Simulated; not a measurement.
# Zr3TiGe8: properties of a relaxed candidate

Aim: for this structure of Zr3TiGe8, get its elastic tensor and repeat the electronic structure at other levels of theory.

Method: DFT PBE, scalar-relativistic, plane waves, PAW, unless a step names another level.

1 further run of the same task is left out (set aside as unsound or not needed).

## Step 1: Starting point

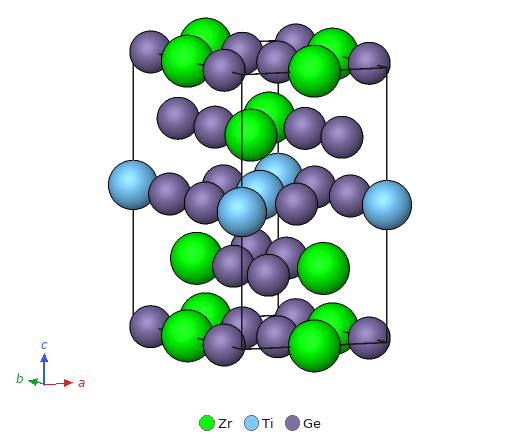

The starting structure, seen slightly off an axis (zirconium green, titanium blue, germanium purple). Atoms on the faces are drawn again on the opposite ones. The cell drawn here is the conventional one.

Coordinates:

```
CELL_PARAMETERS angstrom
2.61808 -4.47453 0.00000
2.61808 4.47453 0.00000
0.00000 0.00000 9.13440
ATOMIC_POSITIONS crystal
Zr 0.00000 0.50000 0.74904
Zr 0.50000 0.00000 0.25096
Zr 0.50000 0.50000 0.00000
Ti 0.00000 0.00000 0.50000
Ge 0.83883 0.66796 0.25531
Ge 0.33204 0.16117 0.74469
Ge 0.16117 0.33204 0.25531
Ge 0.66796 0.83883 0.74469
Ge 0.66397 0.33603 0.50000
Ge 0.16261 0.83739 0.00000
Ge 0.33603 0.66397 0.50000
Ge 0.83739 0.16261 0.00000
```

The cell was relaxed beforehand at this level, from a generated guess; it needn't be the stable form of this composition. At a tolerance of 0.05 Å it has space group C222 (No. 21); it has 17.83 Å³/atom, an uncorrected energy of -0.51 eV/atom over the elements and, on its mesh, gap none (metal).

## Step 2: Elastic constants, atoms relaxed

Input file input.yaml:

```yaml
crystal:
  lattice:
    - [2.6199503568, -4.4736792227, 0.0]
    - [2.6199503568, 4.4736792227, 0.0]
    - [0.0, 0.0, 9.1406692875]
  atoms:
    - { symbol: Zr, position: [0.0, 0.5, 0.7490560672] }
    - { symbol: Zr, position: [0.5, 0.0, 0.2509439328] }
    - { symbol: Zr, position: [0.5, 0.5, 0.0] }
    - { symbol: Ti, position: [0.0, 0.0, 0.5] }
    - { symbol: Ge, position: [0.8390370013, 0.6676344239, 0.2554049211] }
    - { symbol: Ge, position: [0.3323655761, 0.1609629987, 0.7445950789] }
    - { symbol: Ge, position: [0.1609629987, 0.3323655761, 0.2554049211] }
    - { symbol: Ge, position: [0.6676344239, 0.8390370013, 0.7445950789] }
    - { symbol: Ge, position: [0.664015854, 0.335984146, 0.5] }
    - { symbol: Ge, position: [0.1620966919, 0.8379033081, 0.0] }
    - { symbol: Ge, position: [0.335984146, 0.664015854, 0.5] }
    - { symbol: Ge, position: [0.8379033081, 0.1620966919, 0.0] }
basis:
  ecutwfc: 420
kpoints:
  mp_grid: { grid: [8, 8, 4] }
hamiltonian:
  xc: pbe
scf:
  occupations: { method: fermi_dirac, width: 0.15 }
output:
  forces: true
  stress: true
  eigenvalues: true
elastic:
  mode: relaxed_ion
  amplitude: 0.005
  stencil: two_point
```

Launch:

```sh
> dft run input.yaml --threads 4 --pin off --max-ram 8192MiB --backend cpu --events-out ev --progress --plain --runs-dir out
```

Output:

```text
Warning: RAYON_NUM_THREADS=4 ignored (pool sized by the plan → 4); use --threads N
band count auto-derived: 102 (N_el = 160.0; filled up to band 80; 96 by the electrons, moments and atoms)
Engine: dft, x86_64-unknown-linux-gnu
Pseudopotentials: kind: paw
Pseudopotential: Zr, paw, valence charge 12, recommended cutoff 420 eV (normal), Zr.paw
Pseudopotential: Ti, paw, valence charge 12, recommended cutoff 420 eV (normal), Ti.paw
Pseudopotential: Ge, paw, valence charge 14, recommended cutoff 420 eV (normal), Ge.paw
Functional definition: PBE
  parameter kappa = 0.804
  parameter beta = 0.06672455060314922
  exchange = pbe_x(kappa = kappa, mu = beta*pi^2/3)
  correlation = pbe_c(beta = beta)
Crystal: 12 atoms, lattice volume = 214.272 Å³
Basis set: ecut = 420 eV, 4189 PW (Γ), exchange–correlation on 72×72×128 points (8 copies of the dense FFT grid, shifted against one another)
Bands: 102, of which v1, the nominal top of the filled ones, is band 80 counted from 1 (79 counted from 0)
Symmetry: 4 space group operations
Space group: C222 (ITA 21), of the structure as read, at distance tolerance 6.0e-5 Å
k-points: 63 of 256 (time reversal used)
Non-local potential: Zr, projectors of the file, l = 0: 3, l = 1: 2, l = 2: 2, l = 3: 2
Non-local potential: Ti, projectors of the file, l = 0: 3, l = 1: 2, l = 2: 3, l = 3: 1
Non-local potential: Ge, projectors of the file, l = 0: 2, l = 1: 2, l = 2: 3, l = 3: 1
PAW form: soft (Blöchl's): semilocal exchange-correlation on the pseudo side does not see the compensation charge
PAW one-centre angular grid: Zr, 590 points (default); XC on 64 Gauss nodes
PAW one-centre angular grid: Ti, 590 points (default); XC on 64 Gauss nodes
PAW one-centre angular grid: Ge, 590 points (default); XC on 64 Gauss nodes
Initial density: superposition of atomic densities (neutral atoms: chi_scale 0, normalization atom), corrected by the library's trained network
Initial wavefunctions: pseudopotential atomic-orbital guess
Functional: x = pbe(κ = 0.804, μ = 0.2195149727645171), c = pbe(β = 0.06672455060314922)
SCF iter   1: F=—  HF=-49417.298763 eV  |F-HF|=—  |Δ(HF+E_count)|=         —  Δρ=3.83e-3  dr2=4.57e-2  ethr=1.77e-3  ⟨swp⟩=5.8  Hψ=26293  notcnv=0  defer=24
preconditioner: auto → Kerker (q_TF=auto, 2.599 Å⁻¹)  [metal: Δε(μ)=0.007 eV  Ē_g=21.001 eV  σ=0.150 eV  W_gap=0.01  n_scr=66 (ndim 8)  ℏωp=30.7 eV  f_vac=0.000  D(μ)=4.40/eV (n_scr^D=22)]
SCF iter   2: F=—  HF=-49417.297744 eV  |F-HF|=—  |Δ(HF+E_count)|=   1.02e-3  Δρ=2.21e-3  dr2=1.69e-2  ethr=2.86e-5  ⟨swp⟩=1.0  Hψ=7440  notcnv=0  defer=19
SCF iter   3: F=—  HF=-49417.296910 eV  |F-HF|=—  |Δ(HF+E_count)|=   8.35e-4  Δρ=3.27e-4  dr2=5.89e-4  ethr=1.05e-5  ⟨swp⟩=2.0  Hψ=6926  notcnv=0  defer=19
SCF iter   4: F=—  HF=-49417.296837 eV  |F-HF|=—  |Δ(HF+E_count)|=   7.30e-5  Δρ=1.32e-4  dr2=8.31e-5  ethr=3.68e-7  ⟨swp⟩=2.0  Hψ=10388  notcnv=0  defer=19
SCF iter   5: F=—  HF=-49417.296708 eV  |F-HF|=—  |Δ(HF+E_count)|=   1.29e-4  Δρ=5.12e-5  dr2=1.94e-5  ethr=5.20e-8  ⟨swp⟩=2.0  Hψ=9038  notcnv=0  defer=19
SCF iter   6: F=—  HF=-49417.296709 eV  |F-HF|=—  |Δ(HF+E_count)|=   1.01e-6  Δρ=1.48e-5  dr2=7.33e-7  ethr=1.21e-8  ⟨swp⟩=2.0  Hψ=7023  notcnv=0  defer=19
SCF iter   7: F=—  HF=-49417.296905 eV  |F-HF|=—  |Δ(HF+E_count)|=   1.96e-4  Δρ=3.57e-6  dr2=8.35e-8  ethr=4.58e-10  ⟨swp⟩=2.0  Hψ=10385  notcnv=0  defer=19
SCF iter   8: F=—  HF=-49417.296905 eV  |F-HF|=—  |Δ(HF+E_count)|=   1.25e-8  Δρ=9.31e-7  dr2=3.17e-9  ethr=5.22e-11  ⟨swp⟩=2.0  Hψ=10380  notcnv=0  defer=19
SCF iter   9: F=—  HF=-49417.296905 eV  |F-HF|=—  |Δ(HF+E_count)|=  7.28e-11  Δρ=3.66e-7  dr2=4.06e-10  ethr=1.98e-12  ⟨swp⟩=2.0  Hψ=10009  notcnv=0  defer=19
SCF iter  10: F=—  HF=-49417.296905 eV  |F-HF|=—  |Δ(HF+E_count)|=  1.89e-10  Δρ=1.61e-7  dr2=5.60e-11  ethr=2.54e-13 (applied; sched 1.00e-12)  ⟨swp⟩=2.0  Hψ=10380  notcnv=0  defer=41
SCF iter  11: F=—  HF=-49417.296905 eV  |F-HF|=—  |Δ(HF+E_count)|=  2.91e-11  Δρ=4.64e-8  dr2=6.51e-12  ethr=3.50e-14 (applied; sched 1.00e-12)  ⟨swp⟩=2.0  Hψ=10257  notcnv=0  defer=82
SCF iter  12: F=—  HF=-49417.296905 eV  |F-HF|=—  |Δ(HF+E_count)|=  1.46e-11  Δρ=1.23e-8  dr2=4.25e-13  ethr=4.07e-15 (applied; sched 1.00e-12)  ⟨swp⟩=2.3  Hψ=9256  notcnv=0  defer=103
SCF iter  13: F=-49417.296905 eV  HF=-49417.296905 eV  |F-HF|=1.46e-11  |Δ(HF+E_count)|=  1.46e-11  Δρ=2.88e-9  dr2=2.13e-14  ethr=1.00e-12  ⟨swp⟩=8.0  Hψ=21550  notcnv=0
SCF 1 converged in 13 iterations: F = -49417.296905 eV  dr2 = 2.13e-14
relax step   1: F+E_penalty+E_count = -49417.29690484 eV  Δ(F+E_penalty+E_count) = +0.000e0 eV  max|allowed force component| = 3.303e-4 eV/Å  Δτ_max = 0.0000 Å  (13 SCF iters, accepted)
Initial density: handed on by an earlier stage of this run
Initial wavefunctions: pseudopotential atomic-orbital guess (no wavefunctions were taken with the density)
iter 1 solved again at ethr=6.59e-7 eV; its pass at ethr=3.10e-3 eV (dr2=1.05e-3 eV) is discarded
SCF iter   1: F=—  HF=-49417.297068 eV  |F-HF|=—  |Δ(HF+E_count)|=         —  Δρ=7.89e-4  dr2=1.02e-3  ethr=6.59e-7  ⟨swp⟩=2.0  Hψ=35594  notcnv=0
preconditioner: auto → Kerker (q_TF=auto, 2.599 Å⁻¹)  [metal: Δε(μ)=0.023 eV  Ē_g=21.027 eV  σ=0.150 eV  W_gap=0.04  n_scr=66 (ndim 8)  ℏωp=30.7 eV  f_vac=0.000  D(μ)=4.40/eV (n_scr^D=22)]
SCF iter   2: F=—  HF=-49417.296865 eV  |F-HF|=—  |Δ(HF+E_count)|=   2.02e-4  Δρ=3.90e-4  dr2=3.25e-4  ethr=6.39e-7  ⟨swp⟩=1.0  Hψ=6426  notcnv=0
SCF iter   3: F=—  HF=-49417.296799 eV  |F-HF|=—  |Δ(HF+E_count)|=   6.61e-5  Δρ=2.95e-5  dr2=8.96e-6  ethr=2.03e-7  ⟨swp⟩=2.0  Hψ=9891  notcnv=0
SCF iter   4: F=—  HF=-49417.296905 eV  |F-HF|=—  |Δ(HF+E_count)|=   1.06e-4  Δρ=1.21e-5  dr2=4.49e-7  ethr=5.60e-9  ⟨swp⟩=2.3  Hψ=9376  notcnv=0
SCF iter   5: F=—  HF=-49417.296905 eV  |F-HF|=—  |Δ(HF+E_count)|=   1.56e-7  Δρ=5.74e-6  dr2=1.71e-7  ethr=2.80e-10  ⟨swp⟩=2.0  Hψ=10363  notcnv=0
SCF iter   6: F=—  HF=-49417.296905 eV  |F-HF|=—  |Δ(HF+E_count)|=   6.16e-8  Δρ=2.04e-6  dr2=2.10e-8  ethr=1.07e-10  ⟨swp⟩=2.0  Hψ=10198  notcnv=0
SCF iter   7: F=—  HF=-49417.296905 eV  |F-HF|=—  |Δ(HF+E_count)|=   3.45e-9  Δρ=3.87e-7  dr2=6.24e-10  ethr=1.31e-11  ⟨swp⟩=2.0  Hψ=8680  notcnv=0
SCF iter   8: F=—  HF=-49417.296905 eV  |F-HF|=—  |Δ(HF+E_count)|=  5.82e-11  Δρ=1.11e-7  dr2=3.14e-11  ethr=3.90e-13 (applied; sched 1.00e-12)  ⟨swp⟩=2.0  Hψ=9919  notcnv=0
SCF iter   9: F=—  HF=-49417.296905 eV  |F-HF|=—  |Δ(HF+E_count)|=  3.64e-11  Δρ=4.57e-8  dr2=6.04e-12  ethr=1.96e-14 (applied; sched 1.00e-12)  ⟨swp⟩=2.0  Hψ=10518  notcnv=0
SCF iter  10: F=—  HF=-49417.296905 eV  |F-HF|=—  |Δ(HF+E_count)|=  7.28e-12  Δρ=1.87e-8  dr2=1.54e-12  ethr=3.78e-15 (applied; sched 1.00e-12)  ⟨swp⟩=2.0  Hψ=9583  notcnv=0
SCF iter  11: F=—  HF=-49417.296905 eV  |F-HF|=—  |Δ(HF+E_count)|=  1.46e-11  Δρ=4.45e-9  dr2=1.03e-13  ethr=9.65e-16 (applied; sched 1.00e-12)  ⟨swp⟩=2.0  Hψ=7180  notcnv=0
SCF iter  12: F=-49417.296905 eV  HF=-49417.296905 eV  |F-HF|=1.46e-11  |Δ(HF+E_count)|=    0.00e0  Δρ=1.17e-9  dr2=4.05e-15  ethr=1.00e-12  ⟨swp⟩=3.1  Hψ=16547  notcnv=0
SCF 2 converged in 12 iterations: F = -49417.296905 eV  dr2 = 4.05e-15
relax step   2: F+E_penalty+E_count = -49417.29690489 eV  Δ(F+E_penalty+E_count) = -4.504e-8 eV  max|allowed force component| = 2.771e-4 eV/Å  Δτ_max = 0.0001 Å  (12 SCF iters, accepted)
Initial wavefunctions: those handed on with the density
iter 1 solved again at ethr=5.43e-11 eV; its pass at ethr=3.10e-3 eV (dr2=8.68e-8 eV) is discarded
SCF iter   1: F=—  HF=-49417.296996 eV  |F-HF|=—  |Δ(HF+E_count)|=         —  Δρ=2.77e-6  dr2=8.75e-8  ethr=5.43e-11  ⟨swp⟩=2.1  Hψ=24516  notcnv=0
preconditioner: auto → Kerker (q_TF=auto, 2.599 Å⁻¹)  [metal: Δε(μ)=0.023 eV  Ē_g=21.028 eV  σ=0.150 eV  W_gap=0.04  n_scr=66 (ndim 8)  ℏωp=30.7 eV  f_vac=0.000  D(μ)=4.39/eV (n_scr^D=22)]
SCF iter   2: F=—  HF=-49417.296905 eV  |F-HF|=—  |Δ(HF+E_count)|=   9.11e-5  Δρ=1.64e-6  dr2=3.79e-8  ethr=5.43e-11  ⟨swp⟩=2.0  Hψ=11004  notcnv=0
SCF iter   3: F=—  HF=-49417.296905 eV  |F-HF|=—  |Δ(HF+E_count)|=   2.72e-9  Δρ=5.78e-7  dr2=1.36e-9  ethr=2.37e-11  ⟨swp⟩=1.1  Hψ=6341  notcnv=0
SCF iter   4: F=—  HF=-49417.296905 eV  |F-HF|=—  |Δ(HF+E_count)|=  2.76e-10  Δρ=3.18e-7  dr2=2.90e-10  ethr=8.47e-13 (applied; sched 1.00e-12)  ⟨swp⟩=2.0  Hψ=9286  notcnv=0
SCF iter   5: F=—  HF=-49417.296905 eV  |F-HF|=—  |Δ(HF+E_count)|=  1.46e-11  Δρ=1.49e-7  dr2=7.29e-11  ethr=1.81e-13 (applied; sched 1.00e-12)  ⟨swp⟩=2.0  Hψ=8753  notcnv=0
SCF iter   6: F=—  HF=-49417.296905 eV  |F-HF|=—  |Δ(HF+E_count)|=  7.28e-12  Δρ=3.52e-8  dr2=1.80e-12  ethr=4.56e-14 (applied; sched 1.00e-12)  ⟨swp⟩=2.9  Hψ=11663  notcnv=0
SCF iter   7: F=—  HF=-49417.296905 eV  |F-HF|=—  |Δ(HF+E_count)|=    0.00e0  Δρ=2.32e-8  dr2=7.70e-13  ethr=1.13e-15 (applied; sched 1.00e-12)  ⟨swp⟩=2.0  Hψ=10077  notcnv=0
iter 8 did not close the SCF: its close was put off for the readings that it lacked (scf_convergence_deferred on its scf_iter line)
SCF iter   8: F=-49417.296905 eV  HF=-49417.296905 eV  |F-HF|=0.00e0  |Δ(HF+E_count)|=  7.28e-12  Δρ=5.08e-9  dr2=6.15e-14  ethr=4.81e-16 (applied; sched 1.00e-12)  ⟨swp⟩=2.0  Hψ=10377  notcnv=0
iter 9 did not close the SCF: its close was put off for the readings that it lacked (scf_convergence_deferred on its scf_iter line)
SCF iter   9: F=-49417.296905 eV  HF=-49417.296905 eV  |F-HF|=0.00e0  |Δ(HF+E_count)|=    0.00e0  Δρ=1.85e-9  dr2=6.64e-15  ethr=6.25e-17 (applied; sched 1.00e-12)  ⟨swp⟩=2.0  Hψ=8727  notcnv=0  defer=1
iter 10 did not close the SCF: its close was put off for the readings that it lacked (scf_convergence_deferred on its scf_iter line)
SCF iter  10: F=-49417.296905 eV  HF=-49417.296905 eV  |F-HF|=1.46e-11  |Δ(HF+E_count)|=    0.00e0  Δρ=3.64e-10  dr2=2.92e-16  ethr=6.25e-17 (applied; sched 1.00e-12)  ⟨swp⟩=1.0  Hψ=6324  notcnv=0  defer=1
iter 11 did not close the SCF: its close was put off for the readings that it lacked (scf_convergence_deferred on its scf_iter line)
SCF iter  11: F=-49417.296905 eV  HF=-49417.296905 eV  |F-HF|=0.00e0  |Δ(HF+E_count)|=    0.00e0  Δρ=1.12e-10  dr2=1.45e-17  ethr=6.25e-17 (applied; sched 1.00e-12)  ⟨swp⟩=1.0  Hψ=6324  notcnv=0  defer=1
SCF iter  12: F=-49417.296905 eV  HF=-49417.296905 eV  |F-HF|=7.28e-12  |Δ(HF+E_count)|=  7.28e-12  Δρ=5.49e-11  dr2=7.18e-18  ethr=1.00e-12  ⟨swp⟩=1.0  Hψ=13002  notcnv=0
SCF 3 converged in 12 iterations: F = -49417.296905 eV  dr2 = 7.18e-18
relax step   3: F+E_penalty+E_count = -49417.29690491 eV  Δ(F+E_penalty+E_count) = -2.189e-8 eV  max|allowed force component| = 1.650e-5 eV/Å  Δτ_max = 0.0000 Å  (12 SCF iters, accepted)
[... from here on, the SCF cycles and remarks between the steps are left out ...]
relax step   1: F+E_penalty+E_count = -49417.29322523 eV  Δ(F+E_penalty+E_count) = +0.000e0 eV  max|allowed force component| = 1.630e-2 eV/Å  Δτ_max = 0.0000 Å  (13 SCF iters, accepted)
relax step   2: F+E_penalty+E_count = -49417.29328448 eV  Δ(F+E_penalty+E_count) = -5.925e-5 eV  max|allowed force component| = 3.295e-3 eV/Å  Δτ_max = 0.0029 Å  (11 SCF iters, accepted)
relax step   3: F+E_penalty+E_count = -49417.29329040 eV  Δ(F+E_penalty+E_count) = -5.921e-6 eV  max|allowed force component| = 1.435e-3 eV/Å  Δτ_max = 0.0009 Å  (9 SCF iters, accepted)
relax step   4: F+E_penalty+E_count = -49417.29329065 eV  Δ(F+E_penalty+E_count) = -2.537e-7 eV  max|allowed force component| = 1.111e-4 eV/Å  Δτ_max = 0.0001 Å  (9 SCF iters, accepted)
relax step   5: F+E_penalty+E_count = -49417.29329066 eV  Δ(F+E_penalty+E_count) = -5.944e-9 eV  max|allowed force component| = 2.826e-5 eV/Å  Δτ_max = 0.0000 Å  (11 SCF iters, accepted)
relax step   1: F+E_penalty+E_count = -49417.29329486 eV  Δ(F+E_penalty+E_count) = +0.000e0 eV  max|allowed force component| = 1.613e-2 eV/Å  Δτ_max = 0.0000 Å  (13 SCF iters, accepted)
relax step   2: F+E_penalty+E_count = -49417.29336230 eV  Δ(F+E_penalty+E_count) = -6.744e-5 eV  max|allowed force component| = 6.475e-4 eV/Å  Δτ_max = 0.0039 Å  (11 SCF iters, accepted)
relax step   3: F+E_penalty+E_count = -49417.29336253 eV  Δ(F+E_penalty+E_count) = -2.208e-7 eV  max|allowed force component| = 1.926e-4 eV/Å  Δτ_max = 0.0001 Å  (12 SCF iters, accepted)
relax step   4: F+E_penalty+E_count = -49417.29336254 eV  Δ(F+E_penalty+E_count) = -1.940e-8 eV  max|allowed force component| = 3.892e-5 eV/Å  Δτ_max = 0.0000 Å  (11 SCF iters, accepted)
relax step   1: F+E_penalty+E_count = -49417.29330363 eV  Δ(F+E_penalty+E_count) = +0.000e0 eV  max|allowed force component| = 1.077e-2 eV/Å  Δτ_max = 0.0000 Å  (13 SCF iters, accepted)
relax step   2: F+E_penalty+E_count = -49417.29335746 eV  Δ(F+E_penalty+E_count) = -5.383e-5 eV  max|allowed force component| = 1.612e-3 eV/Å  Δτ_max = 0.0019 Å  (10 SCF iters, accepted)
relax step   3: F+E_penalty+E_count = -49417.29335834 eV  Δ(F+E_penalty+E_count) = -8.788e-7 eV  max|allowed force component| = 5.354e-4 eV/Å  Δτ_max = 0.0003 Å  (8 SCF iters, accepted)
relax step   4: F+E_penalty+E_count = -49417.29335831 eV  Δ(F+E_penalty+E_count) = +2.439e-8 eV  max|allowed force component| = 6.652e-4 eV/Å  Δτ_max = 0.0002 Å  (9 SCF iters, rejected (line search))
relax step   5: F+E_penalty+E_count = -49417.29335842 eV  Δ(F+E_penalty+E_count) = -8.231e-8 eV  max|allowed force component| = 1.566e-4 eV/Å  Δτ_max = 0.0001 Å  (12 SCF iters, accepted)
relax step   6: F+E_penalty+E_count = -49417.29335843 eV  Δ(F+E_penalty+E_count) = -8.979e-9 eV  max|allowed force component| = 1.858e-5 eV/Å  Δτ_max = 0.0000 Å  (11 SCF iters, accepted)
relax step   1: F+E_penalty+E_count = -49417.29331274 eV  Δ(F+E_penalty+E_count) = +0.000e0 eV  max|allowed force component| = 9.996e-3 eV/Å  Δτ_max = 0.0000 Å  (13 SCF iters, accepted)
relax step   2: F+E_penalty+E_count = -49417.29336367 eV  Δ(F+E_penalty+E_count) = -5.093e-5 eV  max|allowed force component| = 1.149e-3 eV/Å  Δτ_max = 0.0017 Å  (10 SCF iters, accepted)
relax step   3: F+E_penalty+E_count = -49417.29336411 eV  Δ(F+E_penalty+E_count) = -4.376e-7 eV  max|allowed force component| = 2.008e-4 eV/Å  Δτ_max = 0.0003 Å  (9 SCF iters, accepted)
relax step   4: F+E_penalty+E_count = -49417.29336413 eV  Δ(F+E_penalty+E_count) = -1.529e-8 eV  max|allowed force component| = 5.816e-5 eV/Å  Δτ_max = 0.0000 Å  (12 SCF iters, accepted)
relax step   5: F+E_penalty+E_count = -49417.29336413 eV  Δ(F+E_penalty+E_count) = -1.120e-9 eV  max|allowed force component| = 1.773e-6 eV/Å  Δτ_max = 0.0000 Å  (11 SCF iters, accepted)
relax step   1: F+E_penalty+E_count = -49417.29194324 eV  Δ(F+E_penalty+E_count) = +0.000e0 eV  max|allowed force component| = 6.319e-3 eV/Å  Δτ_max = 0.0000 Å  (13 SCF iters, accepted)
relax step   2: F+E_penalty+E_count = -49417.29196611 eV  Δ(F+E_penalty+E_count) = -2.287e-5 eV  max|allowed force component| = 6.121e-4 eV/Å  Δτ_max = 0.0013 Å  (10 SCF iters, accepted)
relax step   3: F+E_penalty+E_count = -49417.29196632 eV  Δ(F+E_penalty+E_count) = -2.131e-7 eV  max|allowed force component| = 1.828e-4 eV/Å  Δτ_max = 0.0001 Å  (12 SCF iters, accepted)
relax step   4: F+E_penalty+E_count = -49417.29196633 eV  Δ(F+E_penalty+E_count) = -1.023e-8 eV  max|allowed force component| = 4.458e-5 eV/Å  Δτ_max = 0.0000 Å  (11 SCF iters, accepted)
relax step   1: F+E_penalty+E_count = -49417.29213711 eV  Δ(F+E_penalty+E_count) = +0.000e0 eV  max|allowed force component| = 6.267e-3 eV/Å  Δτ_max = 0.0000 Å  (13 SCF iters, accepted)
iter 1 solved again at ethr=8.63e-9 eV; its pass at ethr=3.10e-3 eV (dr2=1.38e-5 eV) is discarded
SCF iter   1: F=—  HF=-49417.292242 eV  |F-HF|=—  |Δ(HF+E_count)|=         —  Δρ=6.90e-5  dr2=1.39e-5  ethr=8.63e-9  ⟨swp⟩=2.0  Hψ=20787  notcnv=0
preconditioner: auto → Kerker (q_TF=auto, 2.597 Å⁻¹)  [metal: Δε(μ)=0.026 eV  Ē_g=21.006 eV  σ=0.150 eV  W_gap=0.04  n_scr=66 (ndim 8)  ℏωp=30.6 eV  f_vac=0.000  D(μ)=4.45/eV (n_scr^D=22)]
SCF iter   2: F=—  HF=-49417.292161 eV  |F-HF|=—  |Δ(HF+E_count)|=   8.05e-5  Δρ=4.17e-5  dr2=6.45e-6  ethr=8.63e-9  ⟨swp⟩=1.0  Hψ=6334  notcnv=0
SCF iter   3: F=—  HF=-49417.292160 eV  |F-HF|=—  |Δ(HF+E_count)|=   8.77e-7  Δρ=6.87e-6  dr2=2.31e-7  ethr=4.03e-9  ⟨swp⟩=2.0  Hψ=7036  notcnv=0
SCF iter   4: F=—  HF=-49417.292160 eV  |F-HF|=—  |Δ(HF+E_count)|=   2.66e-8  Δρ=3.13e-6  dr2=4.14e-8  ethr=1.45e-10  ⟨swp⟩=2.0  Hψ=10195  notcnv=0
SCF iter   5: F=—  HF=-49417.292160 eV  |F-HF|=—  |Δ(HF+E_count)|=   1.10e-8  Δρ=8.39e-7  dr2=3.98e-9  ethr=2.58e-11  ⟨swp⟩=2.0  Hψ=10315  notcnv=0
SCF iter   6: F=—  HF=-49417.292160 eV  |F-HF|=—  |Δ(HF+E_count)|=  4.37e-10  Δρ=2.87e-7  dr2=2.58e-10  ethr=2.49e-12  ⟨swp⟩=2.0  Hψ=7081  notcnv=0
SCF iter   7: F=—  HF=-49417.292160 eV  |F-HF|=—  |Δ(HF+E_count)|=    0.00e0  Δρ=7.25e-8  dr2=2.02e-11  ethr=1.62e-13 (applied; sched 1.00e-12)  ⟨swp⟩=2.0  Hψ=10416  notcnv=0  defer=2
SCF iter   8: F=—  HF=-49417.292160 eV  |F-HF|=—  |Δ(HF+E_count)|=  1.46e-11  Δρ=3.09e-8  dr2=2.58e-12  ethr=1.27e-14 (applied; sched 1.00e-12)  ⟨swp⟩=2.0  Hψ=10391  notcnv=0  defer=92
SCF iter   9: F=—  HF=-49417.292160 eV  |F-HF|=—  |Δ(HF+E_count)|=    0.00e0  Δρ=1.60e-8  dr2=5.59e-13  ethr=1.61e-15 (applied; sched 1.00e-12)  ⟨swp⟩=2.0  Hψ=10397  notcnv=0  defer=92
SCF iter  10: F=-49417.292160 eV  HF=-49417.292160 eV  |F-HF|=0.00e0  |Δ(HF+E_count)|=    0.00e0  Δρ=4.84e-9  dr2=6.25e-14  ethr=1.00e-12  ⟨swp⟩=2.6  Hψ=21602  notcnv=0
SCF 35 converged in 10 iterations: F = -49417.292160 eV  dr2 = 6.25e-14
relax step   2: F+E_penalty+E_count = -49417.29216035 eV  Δ(F+E_penalty+E_count) = -2.324e-5 eV  max|allowed force component| = 2.234e-4 eV/Å  Δτ_max = 0.0013 Å  (10 SCF iters, accepted)
SCF iter   1: F=—  HF=-49417.292240 eV  |F-HF|=—  |Δ(HF+E_count)|=         —  Δρ=2.88e-6  dr2=2.92e-8  ethr=1.29e-10  ⟨swp⟩=6.9  Hψ=26632  notcnv=0
Step cancelled. What follows is not a result of the run: it is the report of the last solve that finished, which converged after 10 SCF iterations.
Free energy (F): -49417.292160 eV
Harris-Foulkes:  -49417.292160 eV  (|F-HF|=0.00e0)
Internal energy: -49416.952157 eV  (E = F + TS)
E sigma→0 (E₀):  -49417.122159 eV
Entropy (-TS):   -0.340003 eV (-28.334 meV/atom)
Fermi energy:    13.371037 eV
--- Per-component energies (eV) ---
  E_band       = -1087.078199
  E_kinetic    = 2167.770941
  E_local      = -19251.580153  (includes V_loc(G=0)·N_el)
  E_nonlocal   = 3588.122431
  E_hartree    = 8265.885439
  E_xc         = -1193.757204
  E_vxc        = -1220.939593  (∫ρ·V_xc dr)
  E_paw        = -26061.706910  (= ΣΔE_a)
  E_vpaw       = -2902.225360  (= ΣTr[D̂ρ^β])
  E_aug_tail   = 0.002674  (compensation charges beyond the density's cutoff)
  E_ewald      = -16931.689375
  E_smearing   = -0.340003  (= −TS)
  E_closure    = -0.000000  (closes the sum)
  Σ components = -49417.292160   (vs F -49417.292160, Δ=0.00e0)
--- Forces (eV/Å), atoms counted from 1 ---
  atom   1  Zr     0.00000000     0.00000000    -0.00022345
  atom   2  Zr     0.00000000     0.00000000     0.00022345
  atom   3  Zr    -0.00000000     0.00000000     0.00000000
  atom   4  Ti    -0.00000000     0.00000000     0.00000000
  atom   5  Ge    -0.00016315    -0.00014110    -0.00019532
  atom   6  Ge     0.00016315    -0.00014110     0.00019532
  atom   7  Ge     0.00016315     0.00014110    -0.00019532
  atom   8  Ge    -0.00016315     0.00014110     0.00019532
  atom   9  Ge    -0.00000000     0.00005194    -0.00000000
  atom  10  Ge     0.00000000     0.00018170    -0.00000000
  atom  11  Ge    -0.00000000    -0.00005194     0.00000000
  atom  12  Ge    -0.00000000    -0.00018170     0.00000000
  max |Σ_I F_I| component: 3.51e-17 eV/Å
End of that report.
Error: SIGTERM received: cancelled by the caller after 1 completed SCF iterations
```

Wall time 9.6 min (4 threads of AMD EPYC 9R45 (Zen 5), shared host).

The run hit its time limit, so its numbers aren't used.

(Part 1 of 2 ends here.)
